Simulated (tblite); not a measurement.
Geometry relaxation, with input and output: C₅H₁₃NOSi₂

- system: C₅H₁₃NOSi₂
- method: GFN2-xTB geometry optimisation, gas phase (tblite 0.8.0)

It belongs to a series of runs on one base structure; here: C-C bond made double.

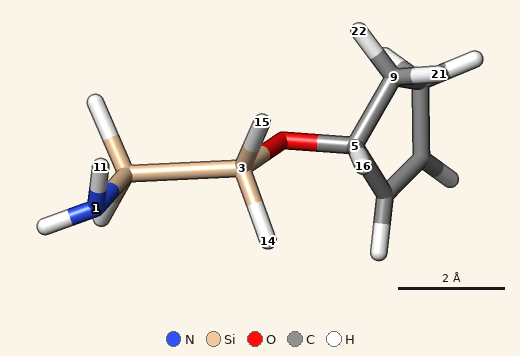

**Figure 1.** The input geometry (stick view, seen at a tilt; atoms are numbered from 1 in the order of the input).

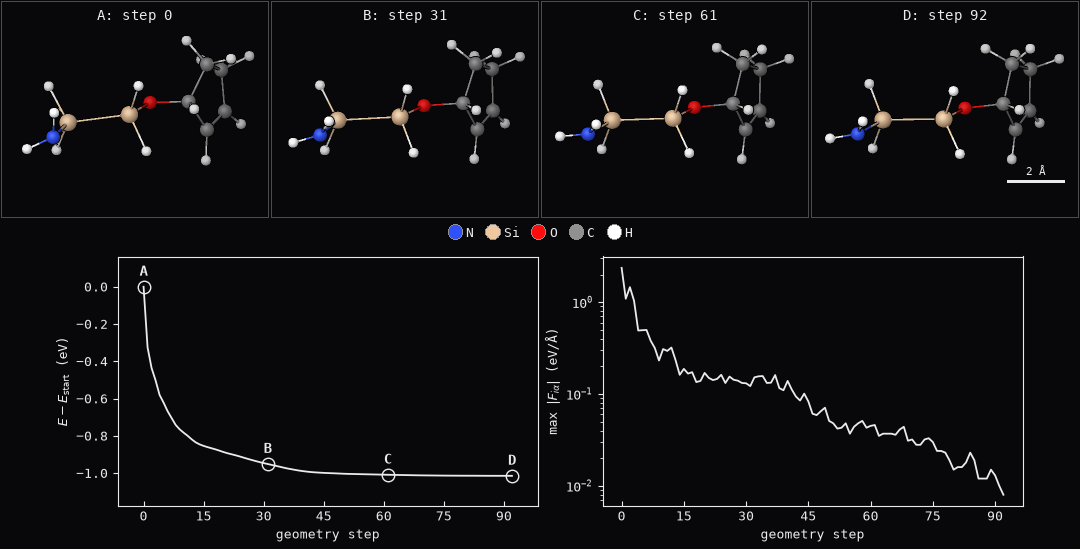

**Figure 2.** Frames of the relaxation (ball-and-stick view, seen at a tilt) above the curves, on which the letters mark them (steps are counted from 0).

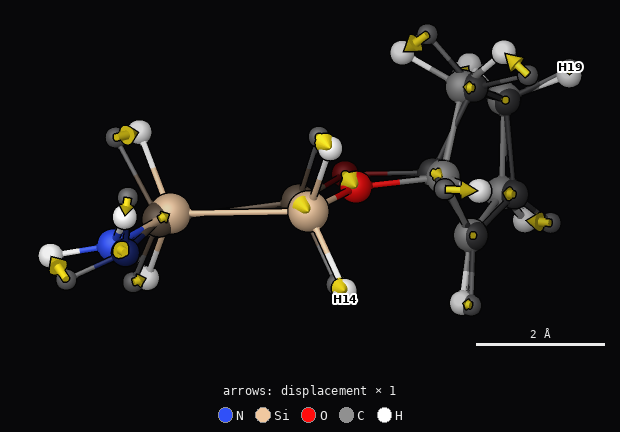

**Figure 3.** Start (faint) and end (solid) with the displacements as yellow arrows, at true length (ball-and-stick view, seen at a tilt). The two geometries are laid on each other by the best rigid fit. Over 92 geometry steps the energy falls by 1.014 eV. Largest force component: 2.4 eV/Å at the start, 0.008 eV/Å at the end. The largest moves after the best rigid fit, 0.69 Å, are those of O4 and H14. Largest moves by element: O 0.69 Å, H 0.69 Å, Si 0.56 Å, N 0.40 Å, C 0.25 Å. Distances before and after: Si3–O4 1.734 → 1.619 Å, N1–Si2 1.818 → 1.728 Å, Si2–Si3 2.207 → 2.283 Å, N1–H11 1.053 → 1.007 Å. Among the angles that change: Si3–O4–C5 104.9° → 129.4°, Si2–Si3–O4 113.4° → 99.9°, Si2–N1–H11 105.9° → 119.4°. (Atoms are counted from 1 in the order of the input.)

The input that produced these results follows, with the program's output.

The input
```
{"job": {"kind": "relax", "xc": "GFN2-xTB", "basis": "xTB"}, "charge": 0, "multiplicity": 1}
N      4.580600     0.483800     0.300800
Si     3.251000    -0.460600    -0.501500
Si     1.366600     0.353700     0.309300
O     -0.049100    -0.360700    -0.391900
C     -1.119600     0.346900     0.158700
C     -1.886000     0.955500    -0.984800
C     -3.007100     0.298400    -1.148100
C     -3.149400    -0.811400    -0.166900
C     -2.110700    -0.524600     0.888200
H      5.459300     0.379400    -0.208500
H      4.634700     0.124000     1.289200
H      3.439900    -1.870200    -0.085800
H      3.366000    -0.358000    -1.948500
H      1.314100     1.797400    -0.043700
H      1.333400     0.198300     1.769500
H     -0.745600     1.134300     0.840900
H     -1.568700     1.819300    -1.591700
H     -3.781500     0.503400    -1.902600
H     -4.170600    -0.799400     0.293500
H     -2.963100    -1.768100    -0.706500
H     -2.568700     0.031400     1.749600
H     -1.636100    -1.453300     1.278400
```

The first line tells a small driver script what to run in tblite; the rest is the geometry in Å.

Command:
```bash
OMP_NUM_THREADS=1 python <driver script> task.json out
```

Log
```
step      E/eV     max force
  0    -756.13276    2.959
  1    -756.45835    1.723
  2    -756.56886    1.523
  3    -756.63529    1.133
  4    -756.71332    0.605
  5    -756.75456    0.522
  6    -756.80039    0.523
  7    -756.83724    0.449
  8    -756.87367    0.453
  9    -756.89755    0.275
 10    -756.91553    0.337
 11    -756.93219    0.331
 12    -756.95107    0.392
 13    -756.96740    0.255
 14    -756.97859    0.215
 15    -756.98663    0.210
 16    -756.99336    0.199
 17    -756.99935    0.186
 18    -757.00559    0.148
 19    -757.01253    0.175
 20    -757.01982    0.181
 21    -757.02623    0.162
 22    -757.03164    0.169
 23    -757.03709    0.205
 24    -757.04322    0.199
 25    -757.04969    0.168
 26    -757.05606    0.168
 27    -757.06212    0.183
 28    -757.06799    0.181
 29    -757.07369    0.159
 30    -757.07892    0.161
 31    -757.08379    0.145
 32    -757.08869    0.162
 33    -757.09340    0.179
 34    -757.09826    0.184
 35    -757.10343    0.173
 36    -757.10811    0.154
 37    -757.11201    0.182
 38    -757.11604    0.150
 39    -757.11958    0.163
 40    -757.12242    0.198
 41    -757.12512    0.150
 42    -757.12728    0.098
 43    -757.12885    0.087
 44    -757.13017    0.116
 45    -757.13135    0.096
 46    -757.13234    0.072
 47    -757.13316    0.075
 48    -757.13403    0.091
 49    -757.13507    0.102
 50    -757.13603    0.061
 51    -757.13669    0.053
 52    -757.13721    0.049
 53    -757.13770    0.050
 54    -757.13821    0.052
 55    -757.13868    0.043
 56    -757.13911    0.049
 57    -757.13957    0.064
 58    -757.14005    0.054
 59    -757.14055    0.051
 60    -757.14104    0.045
 61    -757.14154    0.049
 62    -757.14201    0.041
 63    -757.14241    0.044
 64    -757.14275    0.043
 65    -757.14308    0.043
 66    -757.14345    0.046
 67    -757.14386    0.043
 68    -757.14426    0.045
 69    -757.14460    0.034
 70    -757.14487    0.037
 71    -757.14510    0.040
 72    -757.14531    0.038
 73    -757.14554    0.035
 74    -757.14577    0.033
 75    -757.14598    0.030
 76    -757.14614    0.024
 77    -757.14626    0.024
 78    -757.14637    0.024
 79    -757.14647    0.021
 80    -757.14655    0.017
 81    -757.14660    0.020
 82    -757.14665    0.020
 83    -757.14672    0.025
 84    -757.14683    0.025
 85    -757.14695    0.021
 86    -757.14703    0.015
 87    -757.14708    0.014
 88    -757.14711    0.013
 89    -757.14714    0.016
 90    -757.14717    0.014
 91    -757.14720    0.012
 92    -757.14722    0.009
```

Trajectory as extended XYZ (Å, eV, eV/Å), 5 of the 93 frames kept, from step=0 to step=92
```
22
Properties=species:S:1:pos:R:3:forces:R:3 step=0 energy=-756.13276
N     4.5806    0.4838    0.3008   -1.2510  -1.4250   0.0790
Si    3.2510   -0.4606   -0.5015    1.7390  -0.1600   0.3220
Si    1.3666    0.3537    0.3093   -1.5450  -0.1690  -0.7310
O    -0.0491   -0.3607   -0.3919    2.3700   0.9870   1.4710
C    -1.1196    0.3469    0.1587    0.2540   1.1770  -0.1200
C    -1.8860    0.9555   -0.9848    0.1140   0.9800  -0.1860
C    -3.0071    0.2984   -1.1481   -1.1280   0.0680  -0.7730
C    -3.1494   -0.8114   -0.1669   -1.5860  -0.7220  -0.1030
C    -2.1107   -0.5246    0.8882   -0.0190  -0.5780   1.0000
H     5.4593    0.3794   -0.2085   -0.2360   0.0130   0.6780
H     4.6347    0.1240    1.2892    0.4510   0.6900  -1.4630
H     3.4399   -1.8702   -0.0858    0.0720   0.0010  -0.2680
H     3.3660   -0.3580   -1.9485    0.2910  -0.0140  -0.1070
H     1.3141    1.7974   -0.0437   -0.1510  -0.1750   0.2430
H     1.3334    0.1983    1.7695   -0.2650   0.0910   0.0750
H    -0.7456    1.1343    0.8409   -0.2500  -0.1020  -0.1760
H    -1.5687    1.8193   -1.5917    0.0800  -0.7290   0.5970
H    -3.7815    0.5034   -1.9026    0.5200  -0.2120   0.4230
H    -4.1706   -0.7994    0.2935    0.6130  -0.3660  -0.5390
H    -2.9631   -1.7681   -0.7065   -0.2920   0.4170   0.4990
H    -2.5687    0.0314    1.7496    0.4510  -0.4430  -0.7130
H    -1.6361   -1.4533    1.2784   -0.2330   0.6720  -0.2080
22
Properties=species:S:1:pos:R:3:forces:R:3 step=23 energy=-757.03709
N     4.5243    0.3221    0.2054    0.0580  -0.1300  -0.0900
Si    3.2635   -0.6099   -0.5317   -0.0950   0.1460   0.1090
Si    1.4921    0.4743    0.4285   -0.0580   0.0670   0.0140
O     0.0659   -0.0881   -0.1238    0.0380  -0.0210  -0.0860
C    -1.1870    0.4700    0.2134    0.0930  -0.0030   0.0310
C    -1.9459    0.9438   -0.9972    0.1390  -0.0340   0.0030
C    -3.0469    0.2434   -1.1993   -0.0050   0.0040  -0.0240
C    -3.2283   -0.8453   -0.1909   -0.0140  -0.0180  -0.0540
C    -2.1381   -0.5633    0.8522    0.0080  -0.0140  -0.0170
H     5.4413    0.2738   -0.2082    0.0570  -0.0210   0.0300
H     4.6234    0.3677    1.2083   -0.1090  -0.0330  -0.1000
H     3.3700   -2.0690   -0.3293    0.0010  -0.0150   0.0500
H     3.5535   -0.4253   -1.9592   -0.0680   0.0340   0.0120
H     1.5447    1.9308    0.1799   -0.0360   0.0060   0.0230
H     1.4754    0.4081    1.9125   -0.0100  -0.0150  -0.0430
H    -0.9940    1.2984    0.9000   -0.0990   0.1210   0.0660
H    -1.5754    1.7454   -1.6108    0.0360   0.0140   0.0350
H    -3.7573    0.3929   -1.9935    0.0050  -0.0090  -0.0480
H    -4.2286   -0.8418    0.2391   -0.0470   0.0330   0.0640
H    -3.0884   -1.8111   -0.6777    0.0220  -0.0960  -0.0160
H    -2.5836   -0.1377    1.7492    0.0190   0.0060   0.0500
H    -1.5911   -1.4599    1.1306    0.0630  -0.0220  -0.0090
22
Properties=species:S:1:pos:R:3:forces:R:3 step=46 energy=-757.13234
N     4.5374    0.1974    0.0826   -0.0080   0.0180   0.0140
Si    3.0904   -0.5189   -0.5294   -0.0020  -0.0370  -0.0150
Si    1.5015    0.6959    0.5672   -0.0040  -0.0390   0.0280
O     0.1159    0.1006   -0.0247    0.0150   0.0400   0.0190
C    -1.1927    0.5306    0.2589    0.0340   0.0140  -0.0220
C    -1.8872    0.9237   -1.0139    0.0100  -0.0610  -0.0360
C    -2.9251    0.1495   -1.2758    0.0070  -0.0060   0.0050
C    -3.1737   -0.8707   -0.2091    0.0210  -0.0050   0.0260
C    -2.0496   -0.6268    0.8148    0.0380   0.0400   0.0060
H     5.4296   -0.1854   -0.1803    0.0240  -0.0110  -0.0550
H     4.5701    0.4758    1.0492    0.0170   0.0010   0.0100
H     3.0665   -1.9829   -0.3142   -0.0470  -0.0120   0.0340
H     3.2070   -0.3902   -1.9891    0.0110   0.0480   0.0140
H     1.5374    2.1624    0.4030   -0.0070  -0.0070  -0.0050
H     1.5164    0.5430    2.0425   -0.0240   0.0290  -0.0130
H    -1.1426    1.3731    0.9608   -0.0210  -0.0210  -0.0060
H    -1.4928    1.7120   -1.6308   -0.0180  -0.0040   0.0200
H    -3.5573    0.2091   -2.1450   -0.0200   0.0230  -0.0010
H    -4.1627   -0.7317    0.2343    0.0230   0.0040   0.0030
H    -3.1415   -1.8814   -0.6217    0.0030   0.0150  -0.0140
H    -2.4486   -0.3646    1.7936   -0.0080  -0.0390  -0.0160
H    -1.4088   -1.5013    0.9249   -0.0430   0.0090   0.0020
22
Properties=species:S:1:pos:R:3:forces:R:3 step=69 energy=-757.14460
N     4.5638    0.1570    0.0681    0.0000   0.0070  -0.0130
Si    3.0592   -0.4932   -0.4738   -0.0120  -0.0240  -0.0210
Si    1.5033    0.7573    0.6286   -0.0160  -0.0030  -0.0020
O     0.1428    0.1429   -0.0013   -0.0170   0.0150   0.0100
C    -1.1839    0.5288    0.2433   -0.0180  -0.0110   0.0170
C    -1.8720    0.8985   -1.0406    0.0100  -0.0080   0.0090
C    -2.9236    0.1377   -1.2845    0.0240   0.0130  -0.0090
C    -3.1642   -0.8794   -0.2124   -0.0010   0.0030  -0.0280
C    -2.0197   -0.6487    0.7915   -0.0260  -0.0070  -0.0080
H     5.4200   -0.2242   -0.3001   -0.0150   0.0060   0.0070
H     4.6887    0.3851    1.0403    0.0060  -0.0210   0.0030
H     2.9424   -1.9550   -0.2632    0.0140  -0.0010   0.0180
H     3.1364   -0.3466   -1.9346    0.0130   0.0090   0.0040
H     1.5381    2.2192    0.4322   -0.0040   0.0080   0.0030
H     1.4603    0.6387    2.1038    0.0120   0.0070   0.0020
H    -1.1872    1.3773    0.9403    0.0170  -0.0020  -0.0030
H    -1.4766    1.6834   -1.6609   -0.0210  -0.0030  -0.0010
H    -3.5667    0.2086   -2.1457   -0.0050  -0.0170   0.0140
H    -4.1447   -0.7341    0.2479    0.0310   0.0070  -0.0030
H    -3.1457   -1.8877   -0.6314   -0.0140  -0.0030   0.0050
H    -2.4039   -0.4206    1.7842    0.0200  -0.0070   0.0000
H    -1.3772   -1.5257    0.8656    0.0040   0.0310  -0.0070
22
Properties=species:S:1:pos:R:3:forces:R:3 step=92 energy=-757.14722
N     4.5613    0.1507    0.0680    0.0040  -0.0040  -0.0030
Si    3.0452   -0.4898   -0.4576    0.0050   0.0030   0.0010
Si    1.5015    0.7853    0.6383    0.0050   0.0070  -0.0030
O     0.1402    0.1720    0.0114    0.0020   0.0000  -0.0060
C    -1.1928    0.5390    0.2467    0.0000  -0.0050  -0.0010
C    -1.8751    0.8992   -1.0431   -0.0010   0.0010  -0.0010
C    -2.9148    0.1250   -1.2946   -0.0050   0.0020   0.0030
C    -3.1617   -0.8816   -0.2146   -0.0020   0.0010   0.0020
C    -2.0082   -0.6588    0.7796   -0.0020  -0.0020  -0.0010
H     5.4045   -0.2113   -0.3472   -0.0080   0.0020   0.0020
H     4.7187    0.3058    1.0503   -0.0080   0.0000   0.0020
H     2.9222   -1.9491   -0.2302   -0.0010   0.0020   0.0020
H     3.1251   -0.3505   -1.9184    0.0010   0.0010  -0.0010
H     1.5366    2.2469    0.4361    0.0040  -0.0030   0.0000
H     1.4693    0.6742    2.1143   -0.0020   0.0040   0.0040
H    -1.2135    1.3851    0.9463    0.0040  -0.0040   0.0010
H    -1.4886    1.6884   -1.6629    0.0040  -0.0010  -0.0020
H    -3.5534    0.1827   -2.1598    0.0010  -0.0010   0.0010
H    -4.1339   -0.7091    0.2529   -0.0010   0.0010   0.0000
H    -3.1687   -1.8953   -0.6200   -0.0030   0.0030   0.0020
H    -2.3752   -0.4641    1.7856    0.0030  -0.0080  -0.0030
H    -1.3492   -1.5254    0.8166    0.0000   0.0020   0.0020
```

Summary

- outcome: converged
- total energy: −757.1472 eV
- hardware: 1 CPU thread, shared host
- wall time: 1 s
- peak memory: 0.18 GiB

Hardware used: one thread of Arm Neoverse V1. The machine was shared with other jobs.
